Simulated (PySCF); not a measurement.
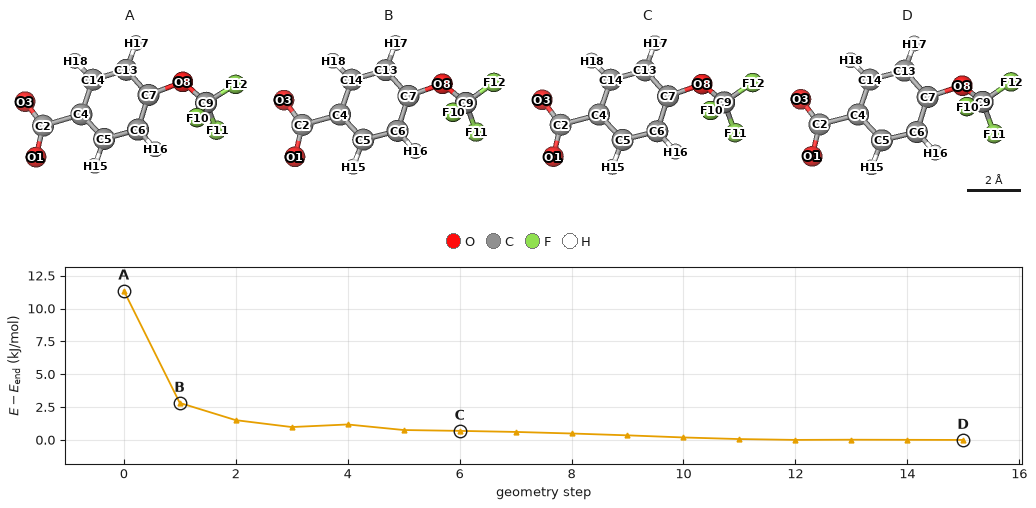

Frames of a relaxation of C8H4F3O3 (charge −1), marked on the history of the run. Style: ball-and-stick. Shown at a tilt.

The start comes from GFN2-xTB.

Computed with PBE0-D3(BJ)/def2-SVP geometry optimisation, gas phase (PySCF 2.14.0, density-fitted response routines). 

Question: What happens along the run?

Answer: After 15 geometry steps the energy has fallen by 11.4 kJ/mol. The largest move after the best rigid fit is that of F10, 0.50 Å. By element the largest moves are F 0.50 Å, H 0.37 Å, O 0.33 Å, C 0.24 Å. Among the contacts that change: C7–O8 1.440 → 1.404 Å, O8–C9 1.296 → 1.326 Å, C2–C4 1.578 → 1.552 Å, C9–F10 1.353 → 1.334 Å. Bond angles that change, for instance: F10–C9–F12 105.2° → 108.0°, O8–C9–F11 115.8° → 113.4°, O8–C9–F10 115.8° → 113.6°. Among other motions, torsion angles change about C7–O8 by about 30°. From step 0 to 1: F10 moves most (0.23 Å), energy −8.54 kJ/mol. From step 1 to 6: H16 moves most (0.12 Å), energy −2.13 kJ/mol. From step 6 to 15: F10 moves most (0.18 Å), energy −0.69 kJ/mol.

| step | E − E(0), kJ/mol |
| --- | --- |
| 0 | 0.00 |
| 1 | -8.54 |
| 2 | -9.86 |
| 3 | -10.38 |
| 4 | -10.18 |
| 5 | -10.61 |
| 6 | -10.67 |
| 7 | -10.75 |
| 8 | -10.87 |
| 9 | -11.01 |
| 10 | -11.17 |
| 11 | -11.30 |
| 12 | -11.36 |
| 13 | -11.34 |
| 14 | -11.35 |
| 15 | -11.36 |

Limits of the set-up: the basis has no diffuse functions, which an anion needs.

The PBE0-D3(BJ)/def2-SVP geometry optimisation behind this (18 atoms in its input) took 18 min (wall time) on one thread (processor not recorded).
